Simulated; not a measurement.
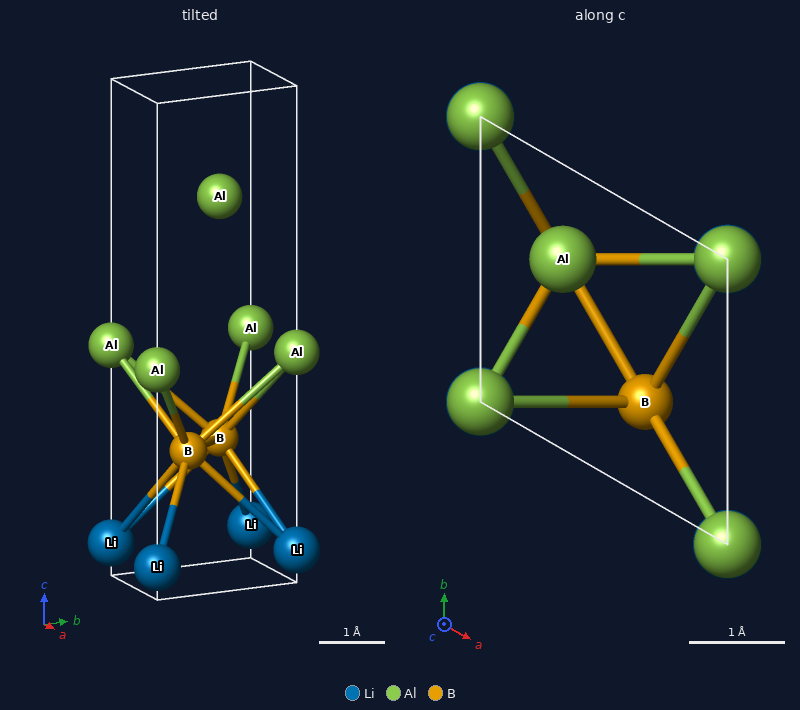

Shown here is a ball-and-stick view of the crystal, taken slightly off an axis and along the c axis. Thin lines show the conventional unit cell, with boundary atoms drawn in all their periodic places.

LiAl₂B₂, space group P3m1 (No. 156), a = 3.003 Å, b = 3.003 Å, c = 7.778 Å, α = 90.00°, β = 90.00°, γ = 120.00°. The initial geometry was a structure type filled with these elements by a generator (whether the compound takes this form wasn't checked). Earlier steps of the study may have refined or changed the cell and positions. A calculation with the program used it as input.

This one geometry was computed with an electronic-structure code (DFT, plane waves, PAW) at three levels of theory: PBE, r2SCAN and PBEsol.

Which level gives the highest pressure at this volume, and what does that say about its equilibrium volume?

Highest: PBE (0.0 GPa), which points to the largest equilibrium volume. Lowest, with the smallest volume: r2SCAN (-1.7 GPa) and PBEsol (-1.5 GPa). Levels within 0.5 GPa of each other can't be told apart.

How does the band gap change with the level of theory?

All levels give a metal.

Collect the results in a table.

| level | cutoff (eV) | k-mesh of the run's cell | gap (eV) | pressure (GPa) |
| --- | --- | --- | --- | --- |
| PBE | 420 | 12×12×6 | metal | 0.0 |
| r2SCAN | 500 | 12×12×6 | metal | -1.7 |
| PBEsol | 420 | 12×12×6 | metal | -1.5 |

Gaps are taken on the k-mesh, the band path or extra points of each run.

Wall-clock times with 5 atoms in the input: PBE single point, 56 s; PBEsol single point, 56 s; r2SCAN single point, 76 s. They ran on one thread of Intel Xeon 6975P-C (Granite Rapids). Launch command: `dft run input.yaml --threads 1 --pin off --max-ram 2048MiB --backend cpu --events-out ev --progress --plain --runs-dir out`. The times give a sense of scale, and aren't a controlled comparison. The hosts were shared, so the times are rough. The program was a development build.
